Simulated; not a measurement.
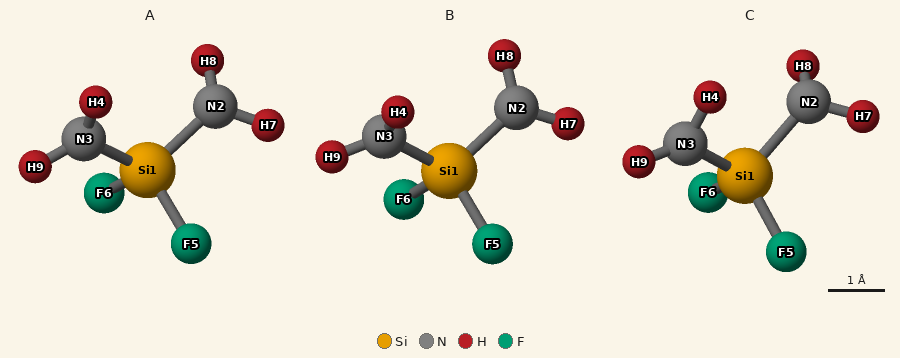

3 geometries from one relaxation of SiN2H4F2, in shuffled order. The picture is a ball-and-stick view, seen at a tilt.

The run was meant to prepare an end point of a later path (reaction) calculation, from a guessed geometry; whether the relaxed structure still is that end point isn't judged here.

These are results of an electronic-structure code, RKS PBE0-D4/def2-SVP, not measurements. Settings: no spin polarisation; force threshold 0.03 eV/Å; at most 50 steps.

**Order the frames from highest to lowest energy.**

C, A, B. They are steps 0, 3, 6, at +7.30 kcal/mol, +1.12 kcal/mol relative to the last. The largest move after the best rigid fit is that of H4, 0.60 Å. Largest moves by element: H 0.60 Å, N 0.27 Å, F 0.26 Å, Si 0.14 Å. Some distances before and after: Si1–N2 1.772 → 1.693 Å, Si1–N3 1.674 → 1.693 Å, N2–H7 1.020 → 1.012 Å, Si1–F5 1.613 → 1.619 Å. Among the angles between lasting bonds that change: Si1–N3–H4 103.9° → 121.5°, Si1–N3–H9 136.7° → 121.1°, N2–Si1–N3 99.4° → 110.8°. Among other motions, groups turn about Si1–N3 by about 35°. Over 6 geometry steps the energy falls by 7.30 kcal/mol. The largest force component goes from 1.1 to 0.0075 eV/Å.

The PBE0-D4/def2-SVP relaxation behind this (9 atoms in its input) needed 14 s of wall time on 2 threads of Intel Xeon Platinum 8375C (Ice Lake), with a peak memory of 0.21 GiB. The command was `dft run input.yaml --threads 2 --pin off --max-ram 3072MiB --backend cpu --events-out ev --progress --plain --runs-dir out`. The host was shared, so the time is rough. The program was a development build.
